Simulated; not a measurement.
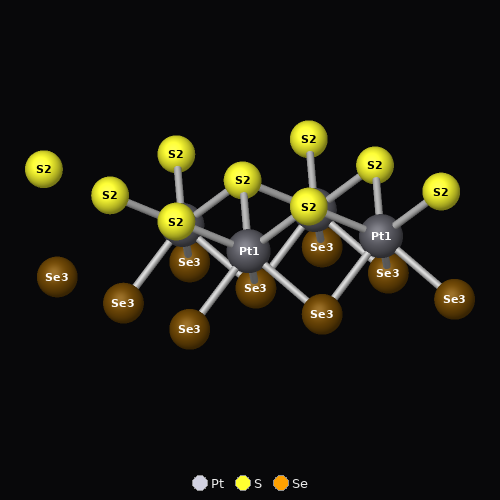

The system is O on a two-dimensional sheet of PtSeS of the 1H type (3 atoms of substrate and one adsorbate in a 1 × 1 cell); the picture shows it without the atoms that are moved over the map. O is moved over the surface cell; relaxed at each place: the height of the adsorbate's atoms; substrate rigid; the origin of the map has the adsorbate above S2. Places are given modulo a cell vector. The map is drawn in real space over the plane of the surface. The grid has 6 × 6 points; 10 points were computed and 26 follow by symmetry. All energies are given in eV relative to the lowest grid point. Energies and slopes of some neighbouring points disagree (a jump in structure or state, or too coarse a mesh). The magnetic moment jumps between some neighbouring points. With one adsorbate in each 1 × 1 cell, its nearest image is 3.5 Å away, so neighbouring adsorbates interact. Method: DFT PBE+D3(BJ), scalar-relativistic, plane waves, PAW. Settings: cutoff 420 eV, k-mesh 9×9×1, gaussian smearing 0.1 eV, spin-polarised.

Range: position of O4 along the first surface vector from 0.000 to 0.833; position of O4 along the second surface vector from 0.000 to 0.833.

Question: What landscape does the calculation give?

Answer: The lowest grid point is at the top site over a surface S atom, (0/6, 0/6) of the cell vectors. The highest grid point, a threefold hollow over a second-layer Pt atom, (4/6, 2/6) of the cell vectors, lies 3.00 eV above the lowest. At the lowest point the adsorbate has 1 S at 1.47 Å as nearest neighbours, at the highest 3 S at 2.23 Å. Its relaxed height above the top atom is 1.47 Å at the lowest and 0.98 Å at the highest point.

```tsv
second ↓, first →	0/6	1/6	2/6	3/6	4/6	5/6
5/6	0.27	0.82	2.02	2.02	0.82	0.27
4/6	1.17	2.02	2.81	2.02	1.17	0.95
3/6	2.12	2.02	2.02	2.12	2.19	2.19
2/6	1.17	0.82	1.17	2.19	3.00	2.19
1/6	0.27	0.27	0.95	2.19	2.19	0.95
0/6	0.00	0.27	1.17	2.12	1.17	0.27
```

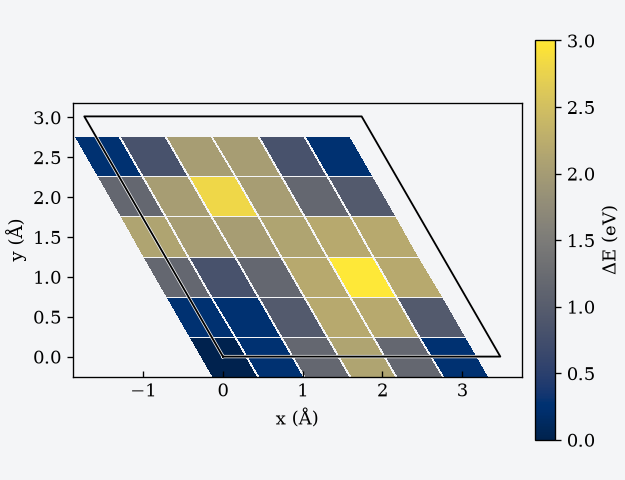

The picture shows one coloured cell a grid point, the outline of one cell of the plane.

Each point was launched as `dft run input.yaml --threads 1 --pin off --max-ram 3072MiB --backend cpu --events-out ev --progress --plain --runs-dir out`. The whole map (10 points run) took 36 min on 1 thread of Arm Neoverse V1 (shared host).
